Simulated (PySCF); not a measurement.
**CH10BNSi2 (SMILES NB[SiH2]C[SiH3]): density, localisation and related maps**

Input file:

```
{"job": {"kind": "nmr", "xc": "PBE0", "basis": "pcSseg-1"}, "charge": 0, "multiplicity": 1}
N     -2.587336    -0.895974     0.039005
B     -2.290359     0.358695    -0.453362
Si    -0.425103     0.960028    -0.581507
C      0.799036    -0.429295    -0.077847
Si     2.638134     0.009564    -0.171558
H     -1.887827    -1.554330     0.345050
H     -3.520612    -1.263750     0.137808
H     -3.210473     1.019620    -0.775138
H     -0.092011     2.114508     0.282279
H     -0.001394     1.394417    -1.930493
H      0.616819    -1.301434    -0.709453
H      0.570284    -0.745368     0.942243
H      3.449661    -1.148485     0.231625
H      3.001506     0.371242    -1.542113
H      2.935259     1.118552     0.735894
```

Command:

```sh
OMP_NUM_THREADS=1 python probes_run.py task.json out
```

Geometry: GFN2-xTB.

These are results of PBE0/pcSseg-1, SCF density, gas phase, non-relativistic (PySCF), not measurements.

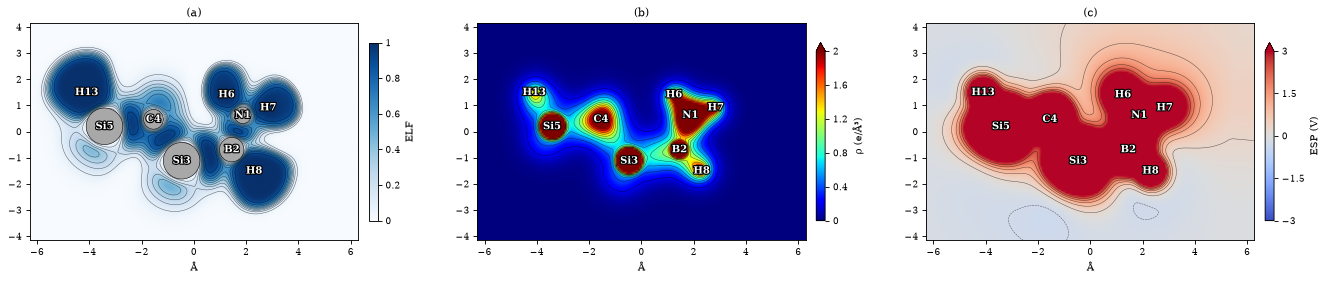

Figure 1. (a) ELF; (b) electron density; (c) molecular electrostatic potential on the plane of atoms B2, N1 and H7. Grey discs cover the atomic cores in the ELF map.

### Read the bonding off the picture.

The section cuts through N, B, Si, C and H sites. B–N (1.38 Å): ρ at the midpoint is about 2 e/Å³; the ELF peaks at about 0.90 between the atoms, as expected for a short, strongly polar bond. C–Si (1.89 Å): ρ at the midpoint is about 0.9 e/Å³; the ELF peaks at about 0.95 between the atoms; a covalent bond. Si–B (1.96 Å): ρ is about 0.84 e/Å³ halfway; the ELF peaks at about 1 between the atoms (localised, covalent bonding). N–H (1.01 Å): ρ at the midpoint is about 2.9 e/Å³; the ELF climbs to about 1 towards the hydrogen, as it does in any bond to H; an ordinary covalent bond to hydrogen. B–H (1.18 Å): ρ at the midpoint is about 1.3 e/Å³; the ELF climbs to about 1 towards the hydrogen (an ordinary covalent bond to hydrogen). In this plane, outside the dense part of the molecule, the potential is most negative (−0.4 V) near H10, which lies off the plane.

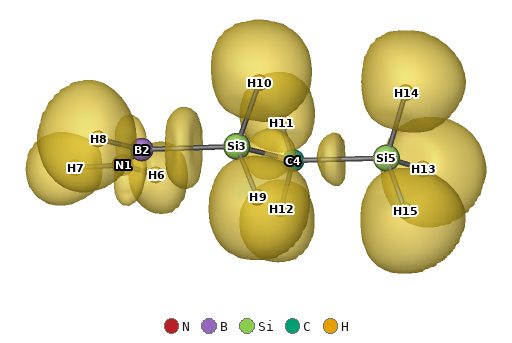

Figure 2. Isosurface of the ELF at 0.85 (yellow), seen from one side. Only the valence region is drawn (cores and ρ < 0.01 e/Å³ removed).

### Describe the localisation domains.

At this value the surface marks out one region between bonded B–N atoms (shared pairs), one region between bonded B–Si atoms (shared pairs), two regions between bonded C–Si atoms (shared pairs) and ten regions around hydrogen nuclei.

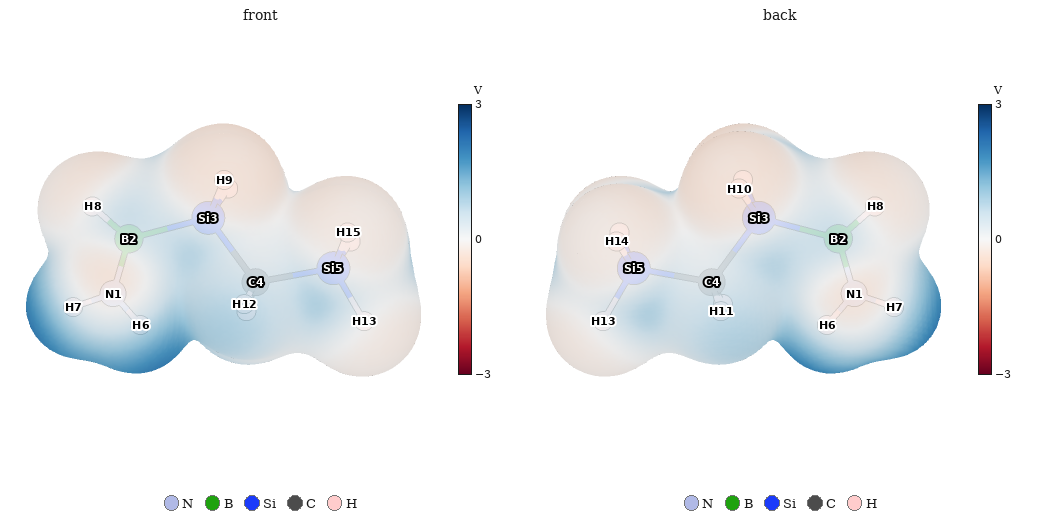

Figure 3. The electrostatic potential painted on the density surface at 0.002 e/bohr³, seen from the front and from behind; red is negative and blue positive.

### Describe the electrostatic potential map.

The most negative region (about −0.4 V) lies over H9 and H10, the most positive (about +2.0 V) over H6 and H7.

### What dipole moment does the calculation give?

Its dipole moment is 3.10 D.

The PBE0/pcSseg-1 NMR shielding run behind this (15 atoms in its input) took 34 s (wall time) on one thread of Arm Neoverse N1, with a peak memory of 0.71 GiB. The host was shared with other jobs, which can slow a run.
